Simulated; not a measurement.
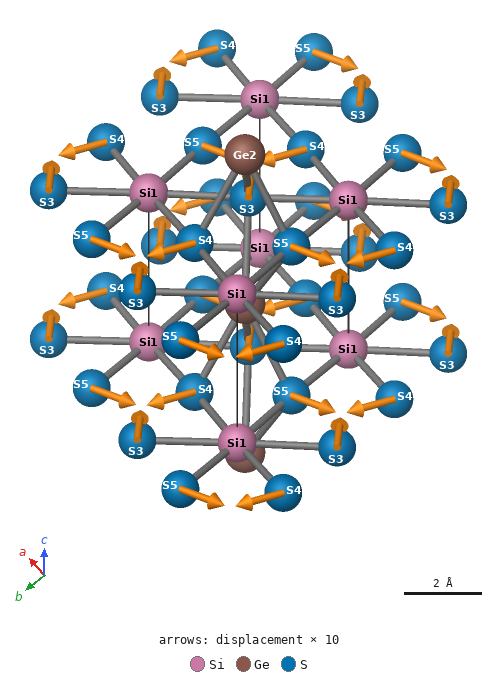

This is a relaxation of crystalline SiGeS3 (a generated structure, set up in P-6m2) (coarse preliminary run). The starting structure is drawn; orange arrows show the displacements (the part carried along by the change of the cell is left out), 10 times their true length.

A ball-and-stick model of the cell of the calculation, seen from a free direction.

These are results of DFT PBE, scalar-relativistic, plane waves, PAW, not measurements. Set-up: plane-wave cutoff 420 eV; k-point mesh 6 × 6 × 4; occupations gaussian; smearing width 0.1 eV; no spin polarisation; cell and atoms relaxed; force threshold 0.04 eV/Å; at most 70 steps.

Q: Which element moves most?

A: Sulfur: up to 0.14 Å, against 0.00 Å for germanium.

Q: What happened in the run?

A: Over 15 accepted moves (18 points after the start) the energy falls by 307 meV per atom. Largest force component: 0.74 eV/Å at the start, 0.028 eV/Å at the end. The pressure goes from 3.61 to −0.10 GPa. The line search rejected the trial step at point 11 of the run, counted from 0. At 2 points the geometry stayed and the basis and grid were re-selected for the new cell (energy shift of 31.7 meV per atom at most each time). The largest moves relative to the cell, 0.14 Å, are those of S3, S4 and S5. S4 goes along [1 2 0]. Ge and Si stay in place. The volume changes by −5.2 %, with a = b 5.203 → 6.642 Å (+27.7 %), c 4.682 → 2.722 Å (−41.9 %). Some distances before and after: S3–S3 4.682 → 2.722 Å, Si1–Si1 4.682 → 2.722 Å, S3–S4 2.524 → 3.463 Å, Si1–S3 2.602 → 3.322 Å. Bond angles that change, for instance: Ge2–S3–Ge2 116.2° → 68.5°, S3–Ge2–S3 116.2° → 68.5°, S3–Ge2–S4 149.4° → 131.2°. The space group stays P-6m2 (No. 187).

Limits of the set-up: without a dispersion correction the spacing of layers or molecules that only dispersion holds together is unreliable.

Timing: the PBE cell relaxation behind this (5 atoms in its input) needed 3.5 min (wall time) on one thread of Intel Xeon at 2.5 GHz (Skylake/Cascade Lake), with a peak memory of 0.4 GiB. Command: `dft run input.yaml --threads 1 --pin off --max-ram 2560MiB --backend cpu --events-out ev --progress --plain --runs-dir out`. The host was shared, so the time is rough. The program was a development build.
